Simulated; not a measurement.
# YSb (model cell, started as CsCl type): from the cell to its phonons

How does YSb (model cell, started as CsCl type) vibrate, and is this structure a minimum?

Method: DFT PBE, scalar-relativistic, plane waves, PAW.

The structure was built from a prototype and need not be the compound's stable phase.

### Step 1. Set-up

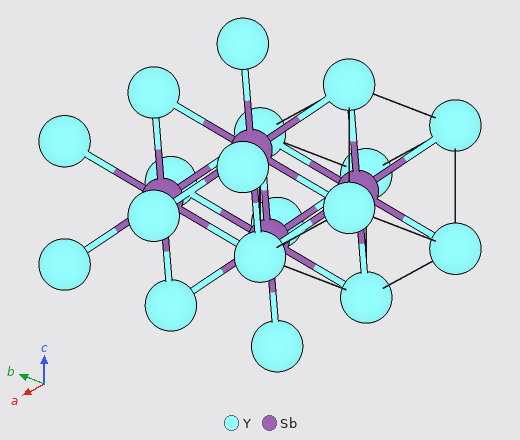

The starting structure, seen from a free direction (yttrium light teal, antimony purple). 2×2×1 cells are drawn. Some periodic images of atoms are drawn too.

### Step 2. Bringing the structure to rest

Harmonic phonons are second derivatives at a point where the forces vanish, and they are wanted at zero stress, so atoms and cell are relaxed first.

Input file input.yaml:

```yaml
crystal:
  lattice:
    - [3.7828, 0.0, 0.0]
    - [0.0, 3.7828, 0.0]
    - [0.0, 0.0, 3.7828]
  atoms:
    - { symbol: "Y", position: [0.0, 0.0, 0.0] }
    - { symbol: Sb, position: [0.5, 0.5, 0.5] }
kpoints:
  mp_grid: { grid: [12, 12, 12] }
hamiltonian:
  xc: pbe
scf:
  occupations: { method: gaussian, width: 0.1 }
output:
  forces: true
  stress: true
  eigenvalues: true
  write_density: true
  write_potential: true
  elf: true
  volumetric_format: npy
relax:
  adjacent_minimum: "off"
  f_tol: 0.005
  max_steps: 80
  cell: { stress_tol: 0.05 }
```

Command:

```console
dft run input.yaml --threads 4 --pin off --max-ram 7168MiB --backend cpu --events-out ev --progress --plain --runs-dir out
```

Numbers of over 12 decimals in the logs are rounded to 6 here.

Log:

```text
Engine: dft, aarch64-unknown-linux-gnu
Pseudopotentials: kind: paw
Pseudopotential: Y, paw, valence charge 11, recommended cutoff 420 eV (normal), Y.paw
Pseudopotential: Sb, paw, valence charge 15, recommended cutoff 420 eV (normal), Sb.paw
Functional definition: PBE
  parameter kappa = 0.804
  parameter beta = 0.066725
  exchange = pbe_x(kappa = kappa, mu = beta*pi^2/3)
  correlation = pbe_c(beta = beta)
Crystal: 2 atoms, lattice volume = 54.130 Å³
Basis set: ecut = 420 eV, 1021 PW (Γ), exchange–correlation on 54×54×54 points (8 copies of the dense FFT grid, shifted against one another)
Bands: 17, of which v1, the nominal top of the filled ones, is band 13 counted from 1 (12 counted from 0)
Symmetry: 48 space group operations
Space group: Pm-3m (ITA 221), of the structure as read, at distance tolerance 3.8e-5 Å
k-points: 84 of 1728
Non-local potential: Y, projectors of the file, l = 0: 3, l = 1: 2, l = 2: 2, l = 3: 1
Non-local potential: Sb, projectors of the file, l = 0: 2, l = 1: 2, l = 2: 2, l = 3: 2
PAW form: soft (Blöchl's): semilocal exchange-correlation on the pseudo side does not see the compensation charge
PAW one-centre angular grid: Y, 590 points (default); XC on 64 Gauss nodes
PAW one-centre angular grid: Sb, 590 points (default); XC on 64 Gauss nodes
Initial density: superposition of atomic densities (neutral atoms: chi_scale 0, normalization atom), corrected by the library's trained network
Initial wavefunctions: pseudopotential atomic-orbital guess
Functional: x = pbe(κ = 0.804, μ = 0.219515), c = pbe(β = 0.066725)
SCF iter   1: F=—  HF=-10334.830285 eV  |F-HF|=—  |Δ(HF+E_count)|=         —  Δρ=5.74e-3  dr2=3.78e-2  ethr=1.77e-3  ⟨swp⟩=5.7  Hψ=6968  notcnv=0
preconditioner: auto → Kerker (q_TF=auto, 2.414 Å⁻¹)  [metal: Δε(μ)=0.009 eV  Ē_g=6.323 eV  σ=0.100 eV  W_gap=0.05  n_scr=18 (ndim 8)  ℏωp=14.3 eV  f_vac=0.000  D(μ)=1.59/eV (n_scr^D=6)]
SCF iter   2: F=—  HF=-10334.823555 eV  |F-HF|=—  |Δ(HF+E_count)|=   6.73e-3  Δρ=3.03e-3  dr2=9.43e-3  ethr=1.45e-4  ⟨swp⟩=1.1  Hψ=2120  notcnv=0
SCF iter   3: F=—  HF=-10334.822094 eV  |F-HF|=—  |Δ(HF+E_count)|=   1.46e-3  Δρ=6.69e-4  dr2=2.51e-4  ethr=3.63e-5  ⟨swp⟩=2.0  Hψ=1690  notcnv=0
SCF iter   4: F=—  HF=-10334.822106 eV  |F-HF|=—  |Δ(HF+E_count)|=   1.23e-5  Δρ=2.42e-4  dr2=2.48e-5  ethr=9.66e-7  ⟨swp⟩=2.9  Hψ=2301  notcnv=0
SCF iter   5: F=—  HF=-10334.822122 eV  |F-HF|=—  |Δ(HF+E_count)|=   1.65e-5  Δρ=5.21e-5  dr2=1.43e-6  ethr=9.53e-8  ⟨swp⟩=2.3  Hψ=2137  notcnv=0
SCF iter   6: F=-10334.822123 eV  HF=-10334.822123 eV  |F-HF|=2.21e-8  |Δ(HF+E_count)|=   6.53e-7  Δρ=8.61e-6  dr2=2.76e-8  ethr=3.85e-10  ⟨swp⟩=7.3  Hψ=8941  notcnv=0
SCF 1 converged in 6 iterations: F = -10334.822123 eV  dr2 = 2.76e-8
  greatest PAW one-centre occupation: 0.995 electrons in one spin orbital (limit 2), on the Sb atom at site 1 (counted from 0), in its partial waves of l = 2
relax step   1: F+E_penalty+E_count = -10334.82212306 eV  Δ(F+E_penalty+E_count) = +0.000e0 eV  max|allowed force component| = 2.087e-29 eV/Å  Δτ_max = 0.0000 Å  P = +0.999 GPa  Ω = 54.130 Å³  (6 SCF iters, dr2 threshold 1.00e-7 eV, accepted)
Crystal: 2 atoms, lattice volume = 55.409 Å³
Basis set: ecut = 420 eV, 1045 PW (Γ), exchange–correlation on 54×54×54 points (8 copies of the dense FFT grid, shifted against one another)
Initial density: handed on by an earlier stage of this run
Initial wavefunctions: those handed on with the density
iter 1 solved again at ethr=1.01e-5 eV; its pass at ethr=3.10e-3 eV (dr2=2.62e-3 eV) is discarded
SCF iter   1: F=—  HF=-10334.824578 eV  |F-HF|=—  |Δ(HF+E_count)|=         —  Δρ=1.27e-3  dr2=2.73e-3  ethr=1.01e-5  ⟨swp⟩=1.0  Hψ=8563  notcnv=0
preconditioner: auto → Kerker (q_TF=auto, 2.405 Å⁻¹)  [metal: Δε(μ)=0.031 eV  Ē_g=6.153 eV  σ=0.100 eV  W_gap=0.17  n_scr=18 (ndim 8)  ℏωp=14.1 eV  f_vac=0.000  D(μ)=1.69/eV (n_scr^D=18)]
SCF iter   2: F=—  HF=-10334.823998 eV  |F-HF|=—  |Δ(HF+E_count)|=   5.81e-4  Δρ=6.31e-4  dr2=6.22e-4  ethr=1.01e-5  ⟨swp⟩=1.9  Hψ=1522  notcnv=0
SCF iter   3: F=—  HF=-10334.823839 eV  |F-HF|=—  |Δ(HF+E_count)|=   1.59e-4  Δρ=1.19e-4  dr2=5.24e-6  ethr=2.39e-6  ⟨swp⟩=2.0  Hψ=1700  notcnv=0
SCF iter   4: F=—  HF=-10334.823847 eV  |F-HF|=—  |Δ(HF+E_count)|=   7.52e-6  Δρ=4.13e-5  dr2=8.95e-7  ethr=2.01e-8  ⟨swp⟩=2.6  Hψ=2252  notcnv=0
SCF iter   5: F=-10334.823847 eV  HF=-10334.823847 eV  |F-HF|=3.37e-9  |Δ(HF+E_count)|=   2.77e-7  Δρ=9.29e-6  dr2=5.57e-8  ethr=7.69e-10  ⟨swp⟩=9.7  Hψ=9622  notcnv=0
SCF 2 converged in 5 iterations: F = -10334.823847 eV  dr2 = 5.57e-8
relax step   2: F+E_penalty+E_count = -10334.82384684 eV  Δ(F+E_penalty+E_count) = -1.724e-3 eV  max|allowed force component| = 1.578e-30 eV/Å  Δτ_max = 0.0000 Å  P = -0.498 GPa  Ω = 55.409 Å³  energy of the carried Pulay correction = -1.572e-4 eV  (5 SCF iters, dr2 threshold 2.00e-7 eV, accepted)
Crystal: 2 atoms, lattice volume = 54.977 Å³
iter 1 solved again at ethr=7.29e-7 eV; its pass at ethr=3.10e-3 eV (dr2=1.90e-4 eV) is discarded
SCF iter   1: F=—  HF=-10334.824667 eV  |F-HF|=—  |Δ(HF+E_count)|=         —  Δρ=4.24e-4  dr2=2.98e-4  ethr=7.29e-7  ⟨swp⟩=2.0  Hψ=8342  notcnv=0
eigensolver tolerance schedule calibrated: the retry pair's looser diagonalisation under-reported the residual by θ = 0.36 (0.10/decade); ethr = c·dr2/N_el runs at the constant in force after the calibration composes with the one it found (an armed cap, an earlier calibration), c = 1.0e-1
preconditioner: auto → Kerker (q_TF=auto, 2.408 Å⁻¹)  [metal: Δε(μ)=0.020 eV  Ē_g=6.164 eV  σ=0.100 eV  W_gap=0.11  n_scr=18 (ndim 8)  ℏωp=14.2 eV  f_vac=0.000  D(μ)=1.84/eV (n_scr^D=18)]
SCF iter   2: F=—  HF=-10334.824605 eV  |F-HF|=—  |Δ(HF+E_count)|=   6.27e-5  Δρ=2.03e-4  dr2=6.31e-5  ethr=7.29e-7  ⟨swp⟩=2.0  Hψ=1648  notcnv=0
SCF iter   3: F=—  HF=-10334.824591 eV  |F-HF|=—  |Δ(HF+E_count)|=   1.35e-5  Δρ=4.04e-5  dr2=7.54e-7  ethr=2.42e-7  ⟨swp⟩=2.0  Hψ=1691  notcnv=0
SCF iter   4: F=-10334.824591 eV  HF=-10334.824591 eV  |F-HF|=1.99e-8  |Δ(HF+E_count)|=   1.04e-7  Δρ=1.54e-5  dr2=1.20e-7  ethr=7.68e-10  ⟨swp⟩=10.5  Hψ=10399  notcnv=0
SCF 3 converged in 4 iterations: F = -10334.824591 eV  dr2 = 1.20e-7
relax step   3: F+E_penalty+E_count = -10334.82459110 eV  Δ(F+E_penalty+E_count) = -7.443e-4 eV  max|allowed force component| = 3.261e-29 eV/Å  Δτ_max = 0.0000 Å  P = -0.011 GPa  Ω = 54.977 Å³  energy of the carried Pulay correction = -1.045e-4 eV  (4 SCF iters, dr2 threshold 2.00e-7 eV, accepted)
Initial wavefunctions: pseudopotential atomic-orbital guess (no wavefunctions were taken with the density)
iter 1 solved again at ethr=1.83e-7 eV; its pass at ethr=3.10e-3 eV (dr2=4.76e-5 eV) is discarded
SCF iter   1: F=—  HF=-10334.824687 eV  |F-HF|=—  |Δ(HF+E_count)|=         —  Δρ=1.92e-5  dr2=1.30e-7  ethr=1.83e-7  ⟨swp⟩=3.1  Hψ=10776  notcnv=0
preconditioner: auto → Kerker (q_TF=auto, 2.408 Å⁻¹)  [metal: Δε(μ)=0.001 eV  Ē_g=6.167 eV  σ=0.100 eV  W_gap=0.01  n_scr=18 (ndim 8)  ℏωp=14.2 eV  f_vac=0.000  D(μ)=1.81/eV (n_scr^D=18)]
SCF iter   2: F=—  HF=-10334.824691 eV  |F-HF|=—  |Δ(HF+E_count)|=   4.16e-6  Δρ=1.15e-5  dr2=5.44e-8  ethr=4.98e-10  ⟨swp⟩=2.3  Hψ=2440  notcnv=0
SCF iter   3: F=—  HF=-10334.824691 eV  |F-HF|=—  |Δ(HF+E_count)|=   6.45e-8  Δρ=2.08e-6  dr2=2.28e-9  ethr=2.09e-10  ⟨swp⟩=2.0  Hψ=1759  notcnv=0
SCF iter   4: F=—  HF=-10334.824691 eV  |F-HF|=—  |Δ(HF+E_count)|=   1.11e-9  Δρ=6.42e-7  dr2=2.60e-10  ethr=8.75e-12  ⟨swp⟩=2.0  Hψ=2283  notcnv=0
SCF iter   5: F=-10334.824691 eV  HF=-10334.824691 eV  |F-HF|=1.27e-11  |Δ(HF+E_count)|=  7.82e-11  Δρ=1.81e-7  dr2=7.25e-12  ethr=1.00e-12  ⟨swp⟩=4.5  Hψ=6907  notcnv=0
SCF 4 converged in 5 iterations: F = -10334.824691 eV  dr2 = 7.25e-12
relax step   4: F+E_penalty+E_count = -10334.82469131 eV  Δ(F+E_penalty+E_count) = -1.002e-4 eV  max|allowed force component| = 2.419e-29 eV/Å  Δτ_max = 0.0000 Å  P = -0.013 GPa  Ω = 54.977 Å³  stress off target by 1.30e-2 GPa  SCF on the basis re-selected at this cell (its energy is not comparable with the rows above)  (5 SCF iters)
basis re-selected at this cell: Δ(F+E_penalty+E_count) = -1.002e-4 eV, ΔP = -0.002 GPa vs the last step (what re-selecting the basis moved, of the pressure what is left beyond the Pulay correction that the steps carried, after the strain that the cell walked since its last selection, with what the two solves' SCF thresholds leave and, on support functions, any second-order correction that the steps lacked; it is no m [...]
SCF converged after 5 iterations
Free energy (F): -10334.824691 eV
Harris-Foulkes:  -10334.824691 eV  (|F-HF|=1.27e-11)
Internal energy: -10334.815622 eV  (E = F + TS)
E sigma→0 (E₀):  -10334.820157 eV
Entropy (-TS):   -0.009069 eV (-4.534 meV/atom)
Fermi energy:    11.526710 eV
--- Per-component energies (eV) ---
  E_band       = -240.184393
  E_kinetic    = 513.326098
  E_local      = -2053.022315  (includes V_loc(G=0)·N_el)
  E_nonlocal   = 412.782874
  E_hartree    = 866.698260
  E_xc         = -312.747204
  E_vxc        = -296.739104  (∫ρ·V_xc dr)
  E_paw        = -7401.918954  (= ΣΔE_a)
  E_vpaw       = -549.928403  (= ΣTr[D̂ρ^β])
  E_aug_tail   = 0.000002  (compensation charges beyond the density's cutoff)
  E_ewald      = -2359.934382
  E_smearing   = -0.009069  (= −TS)
  E_closure    = -0.000000  (closes the sum)
  Σ components = -10334.824691   (vs F -10334.824691, Δ=0.00e0)
--- Forces (eV/Å), atoms counted from 1 ---
  atom   1  Y     -0.00000000    -0.00000000     0.00000000
  atom   2  Sb    -0.00000000     0.00000000     0.00000000
  max |Σ_I F_I| component: 5.26e-29 eV/Å
--- Stress (GPa, compression-positive) ---
       -0.013010       0.000000       0.000000
        0.000000      -0.013010       0.000000
        0.000000       0.000000      -0.013010
  P = ⅓ Tr σ = -0.0130 GPa (-0.130 kbar)
--- Band table (eV; the first three rows and the last of 84) ---
  k-point 0: bands = [... 9 lower, 0.9664, 10.8800, 10.8800, 11.8769, 11.8769, 11.8769, 14.5836, 14.5836]
  k-point 1: bands = [... 9 lower, 1.0349, 10.4030, 10.9186, 11.7796, 11.7796, 12.0077, 14.5957, 14.7220]
  k-point 2: bands = [... 9 lower, 1.2334, 9.3982, 11.0295, 11.5443, 11.5443, 12.4093, 14.6290, 15.0920]
  k-point 83: bands = [... 9 lower, 4.0861, 7.7533, 7.7533, 7.7533, 14.3082, 14.3082, 14.3082, 16.0434]
--- Relaxed structure (3 steps of the walk, 3 accepted, 1 SCFs on fresh bases) ---
  F+E_penalty+E_count = -10334.82469131 eV   max|allowed force component| = 2.419e-29 eV/Å   (the final SCF, on the basis selected at the relaxed cell)
  cell:  # Å, volume = 54.9768 Å³
    - [3.802417, 0, 0]
    - [0, 3.802417, 0.0]
    - [0, 0.0, 3.802417]
  atoms:
    - { symbol: Y, position: [0, 0, 0] }
    - { symbol: Sb, position: [0.500000, 0.500000, 0.500000] }
```

The job ended after 5.3 s (4 threads of Arm Neoverse V1, shared host; peak memory 0.42 GiB).

Relaxation path:

```tsv
step	energy less that of the first step (eV)	largest force component (eV/Å)	pressure (GPa)	volume (Å³)
1	0.0000	0.0000	1.00	54.13
2	-0.0017	0.0000	-0.50	55.41
3	-0.0025	0.0000	-0.01	54.98
4*	-0.0026	0.0000	-0.01	54.98
```

Relaxation steps marked * repeat the geometry before them on a plane-wave basis chosen anew for their cell, so energy and pressure can jump there.

The run keeps the 48 symmetry operations that it works with, so distortions that break them were not tested.

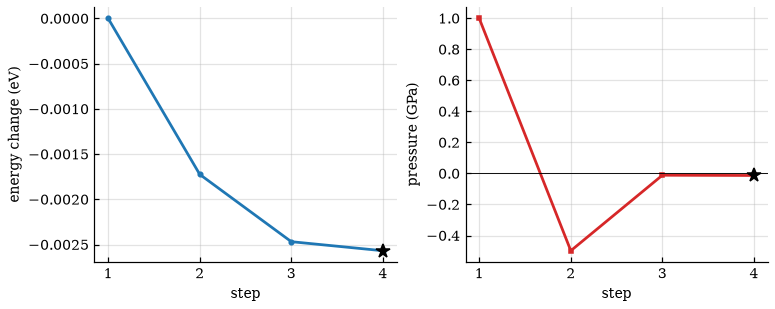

Energy and pressure along the relaxation. Stars mark steps on a basis chosen anew.

```tsv
conventional cell, symmetrised	before	after	change
a (Å)	3.783	3.802	+0.5 %
b (Å)	3.783	3.802	+0.5 %
c (Å)	3.783	3.802	+0.5 %
volume (Å³/atom)	27.07	27.49	+1.6 %
```

The relaxed structure:

```xyz
2
Lattice="3.8024 0.0000 0.0000 0.0000 3.8024 0.0000 0.0000 0.0000 3.8024" Properties=species:S:1:pos:R:3 pbc="T T T"
Y     0.0000    0.0000    0.0000
Sb    1.9012    1.9012    1.9012
```

This step gave:

| Property | Result |
| --- | --- |
| pressure | -0.01301 GPa |
| volume per atom | 27.49 Å³ |
| gap on the k-mesh | 0 eV |

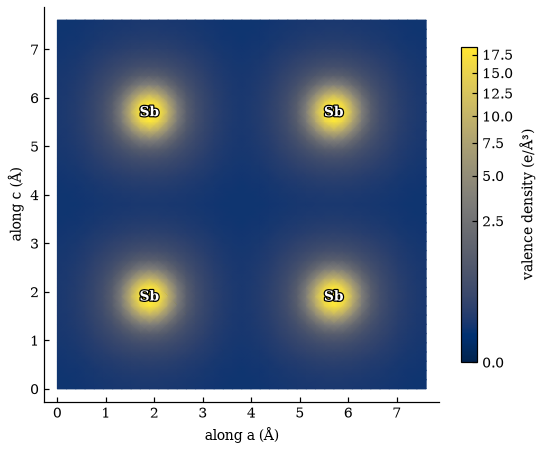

Valence density in the ac plane at fractional y = 0.500, with atoms of Sb within 0.2 Å of it. It is the smooth field of the valence electrons, not physical close to the nuclei. The colour scale is stretched toward low values.

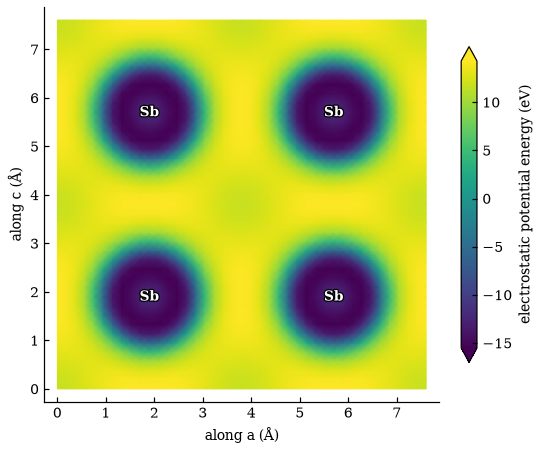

Electrostatic potential energy in the ac plane at fractional y = 0.500, with atoms of Sb within 0.2 Å of it. With pseudopotentials it is smooth inside the atoms' cores, unlike the true potential.

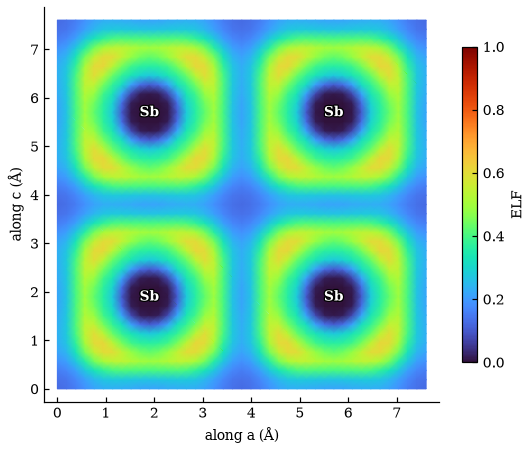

ELF in the ac plane at fractional y = 0.500, with atoms of Sb within 0.2 Å of it. It is the smooth field of the valence electrons, not physical close to the nuclei.

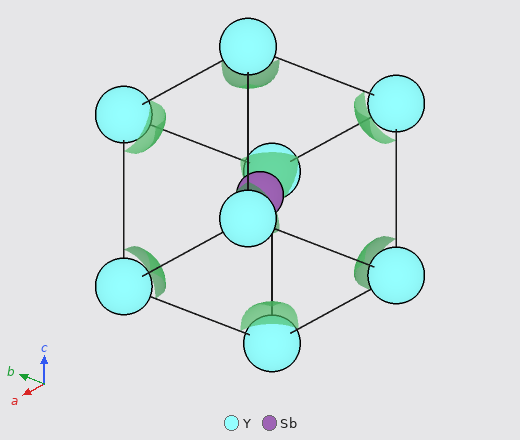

Surface of ELF = 0.78.

In this step the volume went from 27.07 to 27.49 Å³/atom.

### Step 3. Tight relaxation

Phonons need a cell at rest on their own settings, so the relaxation is repeated with tight tolerances on forces and stress on the k mesh and occupations of the first response run.

Input file input.yaml:

```yaml
crystal:
  lattice:
    - [3.8024169167, 0.0, 0.0]
    - [0.0, 3.8024169167, 0.0]
    - [0.0, 0.0, 3.8024169167]
  atoms:
    - { symbol: "Y", position: [0.0, 0.0, 0.0] }
    - { symbol: Sb, position: [0.5, 0.5, 0.5] }
kpoints:
  mp_grid: { grid: [12, 12, 12] }
hamiltonian:
  xc: pbe
scf:
  occupations: { method: methfessel_paxton, width: 0.2 }
output:
  forces: true
  stress: true
  eigenvalues: true
relax:
  adjacent_minimum: "off"
  f_tol: 0.001
  max_steps: 60
  cell: { stress_tol: 0.01 }
```

Log:

```text
[...]
Crystal: 2 atoms, lattice volume = 54.977 Å³
Basis set: ecut = 420 eV, 1045 PW (Γ), exchange–correlation on 54×54×54 points (8 copies of the dense FFT grid, shifted against one another)
Bands: 17, of which v1, the nominal top of the filled ones, is band 13 counted from 1 (12 counted from 0)
Symmetry: 48 space group operations
[...]
k-points: 84 of 1728
[...]
k-point 83: bands = [... 9 lower, 4.0945, 7.7583, 7.7583, 7.7583, 14.3159, 14.3159, 14.3159, 16.0506]
--- Relaxed structure (2 steps of the walk, 2 accepted, 1 SCFs on fresh bases) ---
[...]
cell:  # Å, volume = 54.9514 Å³
    - [3.801832, 0.0, 0]
    - [0, 3.801832, 0.0]
    - [0, 0.0, 3.801832]
  atoms:
    - { symbol: Y, position: [0, 0, 0] }
    - { symbol: Sb, position: [0.500000, 0.500000, 0.500000] }
[key lines of the parts left out:]
SCF converged after 8 iterations
Free energy (F): -10334.820017 eV
Fermi energy:    11.540290 eV
P = ⅓ Tr σ = 0.0095 GPa (0.095 kbar)
```

The job ended after 4.1 s (4 threads; peak memory 0.41 GiB).

Little changed from the start: no atom moved by 0.005 Å and no cell edge by 0.1 %.

This step gave:

- pressure: 0.009526 GPa
- volume per atom: 27.48 Å³

The forces vanish by symmetry and the pressure is 0.010 GPa, within the tolerances set. The cell now holds 27.48 Å³/atom.

### Step 4. Linear response at the zone centre

The zone centre comes first: it holds the modes that light can see, as far as symmetry allows. No field response is asked, since the mesh shows no gap.

input.yaml, the sections that differ from step 3:

```yaml
crystal:
  lattice:
    - [3.8018318259, 0.0, 0.0]
    - [0.0, 3.8018318259, 0.0]
    - [0.0, 0.0, 3.8018318259]
  atoms:
    - { symbol: "Y", position: [0.0, 0.0, 0.0] }
    - { symbol: Sb, position: [0.5, 0.5, 0.5] }
output:
  eigenvalues: true
phonons:
  method: dfpt
# kpoints, hamiltonian, scf: as in step 3
# relax: removed
```

Log:

```text
[...]
Crystal: 2 atoms, lattice volume = 54.951 Å³
Basis set: ecut = 420 eV, 1045 PW (Γ), exchange–correlation on 54×54×54 points (8 copies of the dense FFT grid, shifted against one another)
Bands: 17, of which v1, the nominal top of the filled ones, is band 13 counted from 1 (12 counted from 0)
Symmetry: 48 space group operations
k-points: 196 of 1728 (irreducible under 8 space group operations, time reversal used)
[...]
SCF iter   1: F=—  HF=-10334.828431 eV  |F-HF|=—  |Δ(HF+E_count)|=         —  Δρ=5.73e-3  dr2=3.92e-2  ethr=1.77e-3  ⟨swp⟩=5.1  Hψ=15684  notcnv=0
[...]
SCF iter   9: F=-10334.820017 eV  HF=-10334.820017 eV  |F-HF|=1.82e-12  |Δ(HF+E_count)|=  1.82e-11  S|Δr|=    0.00e0  Δρ=3.84e-8  dr2=5.08e-13  ethr=1.00e-12  ⟨swp⟩=5.5  Hψ=13408  notcnv=0
SCF 1 converged in 9 iterations: F = -10334.820017 eV  dr2 = 5.08e-13
[...]
DFPT response loops at Γ: preconditioner auto → Kerker (q_TF=auto, 2.408 Å⁻¹) (partly filled bands, converged f_vac=0.000); β = 1.00, the filter's whole step (`scf.mixing.beta` (0.50) is not read by the response loops under this deck's `scf.mixing.preconditioner`; to damp them name `kerker` or `kerker_dos`, under which they read `scf.mixing.beta`, and type it under 1.00, their step now; both keys bind the ground state too); Broyden in place of MSR1
SCF converged after 9 iterations
[...]
Free energy (F): -10334.820017 eV
[...]
Internal energy: -10334.821375 eV  (E = F + TS)
E sigma→0 (E₀):  -10334.820357 eV
Entropy (-TS):   0.001358 eV (0.679 meV/atom)
Fermi energy:    11.540290 eV
[...]
--- Band table (eV; the first three rows and the last of 196) ---
  k-point 0: bands = [... 9 lower, 0.9718, 10.8849, 10.8849, 11.8850, 11.8850, 11.8850, 14.5900, 14.5900]
  k-point 1: bands = [... 9 lower, 1.0404, 10.4089, 10.9236, 11.7874, 11.7874, 12.0149, 14.6020, 14.7286]
  k-point 2: bands = [... 9 lower, 1.2391, 9.4045, 11.0345, 11.5517, 11.5517, 12.4160, 14.6354, 15.0992]
  k-point 195: bands = [... 9 lower, 4.0945, 7.7583, 7.7583, 7.7583, 14.3159, 14.3159, 14.3159, 16.0506]
--- Phonons (Γ-DFPT): 2 representative perturbations + reference, on 196 of 1728 k-points (Σ response iterations 6) ---
  k mesh reduced under 8 symmetry operations, with k and −k counted as one. Each operation leaves every solved perturbation unchanged. A smaller set is not used because it would not reduce the number of displacements times k-points to solve
  ASR residual: 2.577e-5 → 0.000e0 eV/Å²; symmetrization residual: 2.829e-5 eV/Å²
  ASR residual per site (eV/Å²): 1.32e-5 2.58e-5
  Γ frequencies (cm⁻¹): 0.00 0.00 0.00 96.28 96.28 96.28
  non-analytic LO–TO correction: not included (Born effective charges unavailable; polar crystals: no LO–TO splitting at Γ)
```

It took 14 s on 4 threads; peak memory 0.82 GiB; 53 s of CPU time.

Numbers from this step:

* sum-rule residual before enforcement: 2.58e-5 eV/Å²
* point group: m-3m
* highest optical mode at the zone centre (no LO-TO term): 96.28 cm⁻¹
* lowest optical zone-centre mode: 96.28 cm⁻¹

Patterns of degenerate modes are one choice out of their space. Modes at Γ, with each element's share of the kinetic energy:

```tsv
mode	frequency (cm⁻¹)	symmetry	Y %	Sb %
1	0.0	acoustic	42	58
2	0.0	acoustic	42	58
3	0.0	acoustic	42	58
4	96.3	T1u	58	42
5	96.3	T1u	58	42
6	96.3	T1u	58	42
```

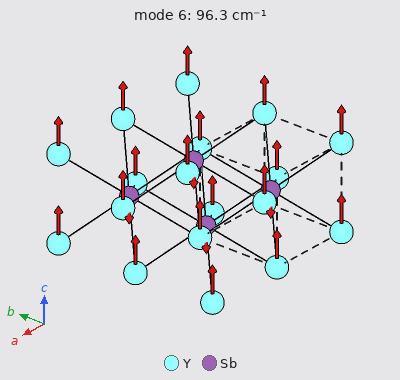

Displacement patterns of mode 6 at Γ; arrows are exaggerated. 2×2×1 cells are drawn. Some periodic images of atoms are drawn too.

Before it was imposed, the acoustic sum rule was missed by 2.6e-5 eV/Å². Small misses are needed for a sound result but don't prove that mesh and cutoff are converged. The lowest optical mode is real, 96.3 cm⁻¹.

(Continued in part 2 of 2.)

[Logs are printed without paths, hosts, clocks, repeated set-up lines and the standing remarks that a program may print on its own settings, such as how far it seeks lower states.]

[Hosts, paths, dates, database ids (printed as entryN), source tags and the programs' standing remarks are cut or masked in the printed files.]
